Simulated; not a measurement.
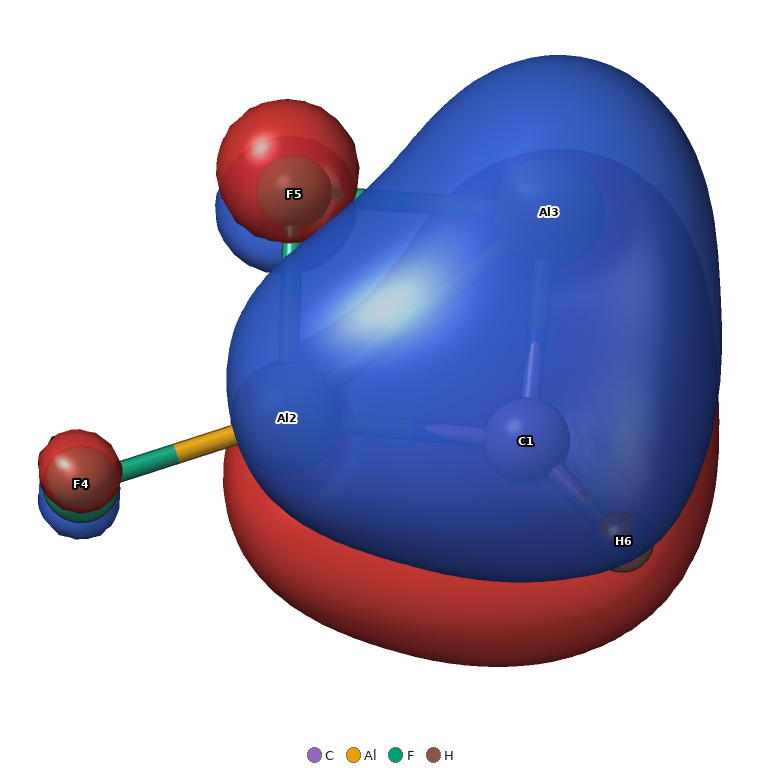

CHAl2F2 (doublet). The HOMO (α) at ±0.06 Å⁻³ᐟ² (blue and red are the two phases), seen at a tilt.

Geometry: r2SCAN-D4/def2-SVP.

These are results of an electronic-structure code, isolated molecule in a Gaussian basis; Kohn-Sham density functional theory, functional PBE0, not measurements.

```yaml
atoms:
  - { symbol: C, position_ang: [-1.9022, -0.5067, 0.6039] }
  - { symbol: Al, position_ang: [-1.9023, -0.3227, 2.4254] }
  - { symbol: Al, position_ang: [-1.1635, 1.1948, 0.4423] }
  - { symbol: F, position_ang: [-2.1771, -0.8046, 3.9855] }
  - { symbol: F, position_ang: [-1.1837, 1.3442, 2.3788] }
  - { symbol: H, position_ang: [-2.1928, -1.2576, -0.1333] }
```

> Describe this orbital and give its energy.

By Hirshfeld shares it lies mainly on C1 (about 50 %), Al3 (about 20 %) and Al2 (about 20 %); it changes sign across the molecular plane (π type); π-bonding across C1–Al2, C1–Al3 and Al2–Al3. Its energy is −6.27 eV.

The run behind this (6 atoms in its input) needed 61 s on one thread of AMD EPYC (Zen 3). Command: `dft run input.yaml --threads 1 --pin off --max-ram 2610MiB --events-out events.jsonl --progress --plain --runs-dir runs`. The host was shared, and the program was a development build.
